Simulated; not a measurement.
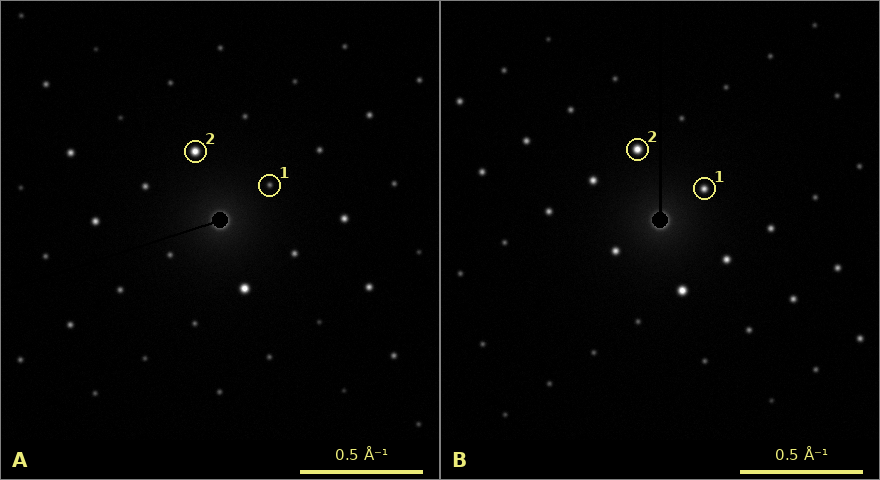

Kinematic electron diffraction patterns (300 kV, B = 0.5 Å², same scale) along [111] of the run's own cell, for the start and the end of one relaxation of Si2As with DFT PBE, scalar-relativistic, plane waves, PAW. k mesh 10×6×8. The start is a generated model structure, and the relaxation ends in the nearest stationary point of its symmetry, not necessarily the ground state. Spot 1 is 0 -1 1 and spot 2 is 1 -1 0 in both.

Start structure:

```
Si As
1.0
     3.78019    0.00000    0.00000
     0.00000    7.13894    0.00000
     0.00000    0.00000    4.82427
Si As
4 2
Direct
  0.00000 0.83269 0.42650
  0.00000 0.16731 0.42650
  0.50000 0.33269 0.57350
  0.50000 0.66731 0.57350
  0.00000 0.00000 0.99334
  0.50000 0.50000 0.00666
```

Which pattern belongs to the start structure, and which to the relaxed one?

A is the start: its cell gives d(1) = 3.997 Å, d(2) = 3.341 Å and an angle of 74.8°. B is the relaxed structure, with d(1) = 4.500 Å (+12.6 %), d(2) = 3.287 Å (-1.6 %) and 72.6°.

Name reflections whose intensity changes strongly on relaxation.

0 3 -3, 0 2 -2, 2 -3 1 fade out of sight; 2 1 -3 goes from 0.6 to 12 % of the strongest spot; 0 1 -1 goes from 3.2 to 30 % of the strongest spot; 1 0 -1 goes from 9.3 to 34 % of the strongest spot.

What did the relaxation do to the structure and the energy?

The volume changed by +17.6 % to 25.52 Å³ an atom; with the mean shift removed, the atoms moved by up to 0.55 Å relative to the cell; the space group stayed Pmmn (No. 59); the free energy fell by 14 meV an atom. Relaxed cell: a = 3.718 Å, b = 7.034 Å, c = 5.855 Å, α = 90.00°, β = 90.00°, γ = 90.00°.

Time and hardware: the PBE cell relaxation behind this (6 atoms in its input) took 10 min on one thread of Arm Neoverse V1, with a peak memory of 0.65 GiB. Launch command: `dft run input.yaml --threads 1 --pin off --max-ram 2560MiB --backend cpu --events-out ev --progress --plain --runs-dir out`. The host was shared, and the program was a development build.
